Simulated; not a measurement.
The input:

```
crystal:
  lattice:
    - [0.0, 3.363705, 0.0]
    - [3.363705, 0.0, 0.0]
    - [1.681852, 1.681852, -5.752642]
  atoms:
    - { symbol: Ta, position: [0.0, 0.0, 0.0] }
    - { symbol: Ta, position: [0.75, 0.25, 0.5] }
    - { symbol: Ge, position: [0.5, 0.5, 0.0] }
    - { symbol: Ge, position: [0.25, 0.75, 0.5] }
  symmetry: { tolerance: 0.0003 }
kpoints:
  mp_grid: { grid: [8, 8, 5], shift: [0, 0, 0] }
  band_path:
    path:
      - [0.0, 0.0, 0.0]
      - [0.5, 0.5, 0.5]
      - [0.5, 0.5, 0.25]
      - [0.0, 0.5, 0.0]
      - [0.0, 0.0, 0.0]
      - [0.0, 0.0, -0.5]
      - [0.0, 0.4572623, -0.27136885]
    npoints: 8
magnetization:
  spin_polarized: false
scf:
  occupations: { method: gaussian, width: 0.0155 }
  lower_state_search: "off"
  max_iter: 200
hamiltonian:
  pseudopotentials: { kind: paw }
  xc: pbe
basis:
  ecutwfc: 420
  fft_grid_basis: typed
output:
  forces: true
  stress: true
  eigenvalues: true
  bader: true
  populations: true
  elf: true
  write_potential: true
  volumetric_format: npy
  dos:
    e_range: [-12, 8]
    de: 0.05
    projected: { site_lists: { Ge: [Ge], Ta: [Ta] } }
checkpoint:
  read: saved_state
```

Predict the main features of the band structure and density of states. The path is Γ–X–P–N–Γ–M–S.

A metal: 4 bands cross the Fermi level along this path. At Γ the nearest levels lie 1.16 eV below and 0.61 eV above the Fermi level. The density of states at the Fermi level is about 2.7 per eV and cell (mean within 0.25 eV), or 0.68 per atom. By projected weight, the states within 0.3 eV of the Fermi level are Ta almost alone.

The structure was built from a prototype or by substitution, so it need not be a known phase. The cell is at 37 GPa in this functional. Spin-orbit coupling is left out, which matters for Ta.

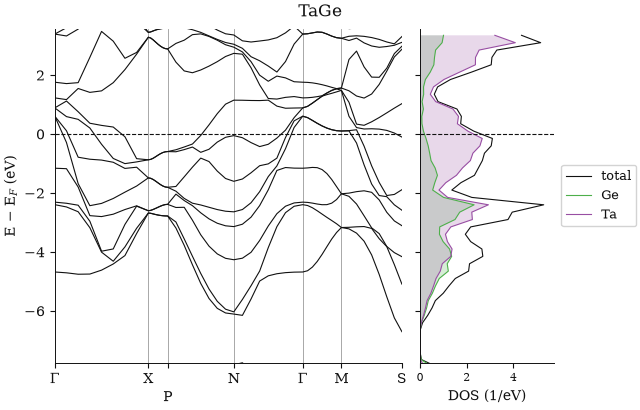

Band structure and density of states. Energies are counted from the Fermi level. The path runs straight from each named point to the next. The partial curves are projected on Löwdin-orthogonalised atomic shells.

Cost: the run behind this (4 atoms in its input) needed 78 s on one thread (processor not recorded). The program was a development build.
